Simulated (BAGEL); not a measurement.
# UHF/6-31G(d) (density fitting with qzvpp-jkfit, spherical functions) run of CH2NSi (SMILES N#C[SiH2])

Aim: the vertical ionisation energy of CH2NSi at UHF/6-31G* (density fitting with qzvpp-jkfit, spherical functions), from 2 runs. 

The results are computed with BAGEL 1.2.2.

4 further runs of the same task are left out: 2 that didn't finish, 2 set aside as unsound or not needed.

**1. The structure to begin with**

CH2NSi: 5 atoms, total charge 0, spin state doublet. SMILES: `N#C[SiH2]`. The shape is that of a PBE0-D4/def2-TZVP optimisation.

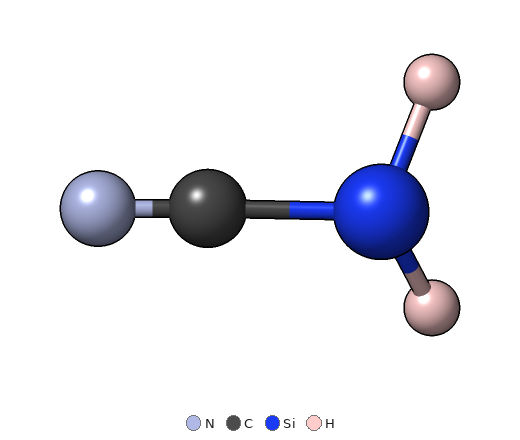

Viewed from a chosen angle; nitrogen light blue, carbon dark grey, silicon blue, hydrogen pink.

**2. A single-point energy at UHF/6-31G(d) (density fitting with qzvpp-jkfit, spherical functions)**

input.json

```json
{ "bagel": [

{
  "title": "molecule",
  "basis": "6-31gs.json",
  "df_basis": "qzvpp-jkfit",
  "angstrom": true,
  "geometry": [
    { "atom": "N", "xyz": [    1.041800,   -1.219200,    1.572300 ] },
    { "atom": "C", "xyz": [    0.565900,   -0.625200,    0.703900 ] },
    { "atom": "Si", "xyz": [   -0.092000,    0.267800,   -0.751900 ] },
    { "atom": "H", "xyz": [   -1.455400,   -0.223000,   -1.053700 ] },
    { "atom": "H", "xyz": [   -0.010400,    1.726000,   -0.511800 ] }
  ]
},
{ "title": "uhf", "charge": 0, "nopen": 1 },
{ "title": "print", "file": "orbitals.molden", "orbitals": true }

]}
```

The basis set 6-31G* is read from a file made from the Basis Set Exchange's data (not shown).

Run with:

```console
$ BAGEL_NUM_THREADS=1 BAGEL input.json > input.out
```

The log of the run:

```text
* using 1 threads per process

  ===============================================================
  ===============================================================

  *** Geometry ***

  { "atom" : "N", "xyz" : [      1.968717,     -2.303954,      2.971216 ] },
  { "atom" : "C", "xyz" : [      1.069396,     -1.181457,      1.330178 ] },
  { "atom" : "Si", "xyz" : [     -0.173855,      0.506069,     -1.420885 ] },
  { "atom" : "H", "xyz" : [     -2.750307,     -0.421409,     -1.991204 ] },
  { "atom" : "H", "xyz" : [     -0.019653,      3.261667,     -0.967162 ] },

  Number of auxiliary basis functions:      316

  Since a DF basis is specified, we compute 2- and 3-index integrals:
    o Being stored without compression. Storage requirement is 0.006 GB

  Number of basis functions:       50
  Number of electrons      :       29

    * METHOD: MOLECULE                             0.08

  *** Open-shell HF ***

  === Nuclear Repulsion ===
    75.4582738500

      * DIIS with orbital gradients will be used.

  === UHF iteration (6-31gs.json) ===
      0       -382.09896594          0.06282274           0.02
      1       -382.18899600          0.06257757           0.02
      2       -382.21679903          0.05774493           0.02
      3       -382.35004782          0.00348920           0.02
      4       -382.35160804          0.00125741           0.02
      5       -382.35202369          0.00035282           0.02
      6       -382.35215847          0.00014183           0.02
      7       -382.35225334          0.00009161           0.02
      8       -382.35233413          0.00007851           0.02
      9       -382.35251569          0.00005788           0.02
     10       -382.35267830          0.00004178           0.03
     11       -382.35273908          0.00002977           0.02
     12       -382.35282346          0.00001289           0.02
     13       -382.35283695          0.00000753           0.02
     14       -382.35284711          0.00000715           0.02
     15       -382.35286329          0.00000577           0.03
     16       -382.35287045          0.00000543           0.02
     17       -382.35288113          0.00000473           0.02
     18       -382.35288398          0.00000437           0.02
     19       -382.35288379          0.00000429           0.02
     20       -382.35288306          0.00000428           0.02
     21       -382.35288251          0.00000423           0.02
     22       -382.35288335          0.00000421           0.02
     23       -382.35288417          0.00000407           0.02
     24       -382.35288768          0.00000223           0.02
     25       -382.35288780          0.00000150           0.02
     26       -382.35288762          0.00000074           0.02
     27       -382.35288785          0.00000065           0.03
     28       -382.35288794          0.00000034           0.02
     29       -382.35288796          0.00000020           0.02
     30       -382.35288795          0.00000014           0.02
     31       -382.35288795          0.00000013           0.02
     32       -382.35288796          0.00000011           0.02
     33       -382.35288796          0.00000010           0.02
     34       -382.35288796          0.00000007           0.02
     35       -382.35288796          0.00000004           0.02
     36       -382.35288796          0.00000002           0.02
     37       -382.35288796          0.00000001           0.02
     38       -382.35288796          0.00000001           0.02
    * SCF iteration converged.

    * S^2 (UHF) is 0.8260

    * Permanent dipole moment:
           (    0.502281,    -0.676383,     1.092402) a.u.

    * METHOD: UHF                                  1.03

    * METHOD: PRINT                                0.01

  ===============================================================
```

It took 1.2 s on 1 thread of Arm Neoverse V1, shared host.

**3. The singlet cation at the same level**

calc.json

```json
{ "bagel": [

{
  "title": "molecule",
  "basis": "6-31gs.json",
  "df_basis": "qzvpp-jkfit",
  "angstrom": true,
  "geometry": [
    { "atom": "N", "xyz": [       1.041800,      -1.219200,       1.572300 ] },
    { "atom": "C", "xyz": [       0.565900,      -0.625200,       0.703900 ] },
    { "atom": "Si", "xyz": [      -0.092000,       0.267800,      -0.751900 ] },
    { "atom": "H", "xyz": [      -1.455400,      -0.223000,      -1.053700 ] },
    { "atom": "H", "xyz": [      -0.010400,       1.726000,      -0.511800 ] }
  ]
},

{
  "title": "hf",
  "charge": 1
},

{
  "title": "print",
  "file": "orbitals.molden",
  "orbitals": true
}

]}
```

The basis set 6-31G* is read from a file made from the Basis Set Exchange's data (not shown).

Run with:

```console
$ BAGEL_NUM_THREADS=1 BAGEL calc.json > calc.out
```

The log of the run:

```text
* using 1 threads per process

  ===============================================================
  ===============================================================

  *** Geometry ***

  { "atom" : "N", "xyz" : [      1.968717,     -2.303954,      2.971216 ] },
  { "atom" : "C", "xyz" : [      1.069396,     -1.181457,      1.330178 ] },
  { "atom" : "Si", "xyz" : [     -0.173855,      0.506069,     -1.420885 ] },
  { "atom" : "H", "xyz" : [     -2.750307,     -0.421409,     -1.991204 ] },
  { "atom" : "H", "xyz" : [     -0.019653,      3.261667,     -0.967162 ] },

  Number of auxiliary basis functions:      316

  Since a DF basis is specified, we compute 2- and 3-index integrals:
    o Being stored without compression. Storage requirement is 0.006 GB

  Number of basis functions:       50
  Number of electrons      :       29

    * METHOD: MOLECULE                             0.08

  *** RHF ***

  === Nuclear Repulsion ===
    75.4582738500

      * DIIS with orbital gradients will be used.

  === RHF iteration (6-31gs.json) ===
      0       -381.75775790          0.03568692           0.01
      1       -381.81169811          0.03660214           0.01
      2       -382.01279124          0.00292254           0.01
      3       -382.01604469          0.00076329           0.01
      4       -382.01627489          0.00028873           0.01
      5       -382.01631838          0.00012983           0.01
      6       -382.01632902          0.00006203           0.01
      7       -382.01633220          0.00003732           0.01
      8       -382.01633339          0.00001495           0.01
      9       -382.01633352          0.00000457           0.01
     10       -382.01633353          0.00000185           0.01
     11       -382.01633353          0.00000081           0.01
     12       -382.01633353          0.00000025           0.01
     13       -382.01633353          0.00000011           0.01
     14       -382.01633353          0.00000006           0.01
     15       -382.01633353          0.00000003           0.01
     16       -382.01633353          0.00000001           0.01
     17       -382.01633353          0.00000000           0.01
    * SCF iteration converged.

    * Permanent dipole moment:
           (    0.695910,    -1.188176,     2.415988) a.u.

    * METHOD: HF                                   0.28

    * METHOD: PRINT                                0.01

  ===============================================================
```

It took 0.5 s on 1 thread of Arm Neoverse V1, shared host.

**4. Summary of results**

Level: UHF/6-31G* (density fitting with qzvpp-jkfit, spherical functions).

| quantity | value |
| --- | --- |
| doublet CH2NSi: total energy | -382.35289 Eh |
| doublet CH2NSi: dipole moment | 3.51 D |
| doublet CH2NSi: ⟨S²⟩ | 0.826 |
| singlet cation: total energy | -382.01633 Eh |
| singlet cation: HOMO energy | -18.87 eV |
| singlet cation: LUMO energy | -8.31 eV |
| singlet cation: HOMO–LUMO gap | 10.56 eV |
| vertical ionisation energy (to the singlet cation) | 9.158 eV |

What this shows: Removing an electron at fixed nuclei costs 9.16 eV (884 kJ/mol). Only the singlet of the ionised species was computed; a triplet could lie lower.
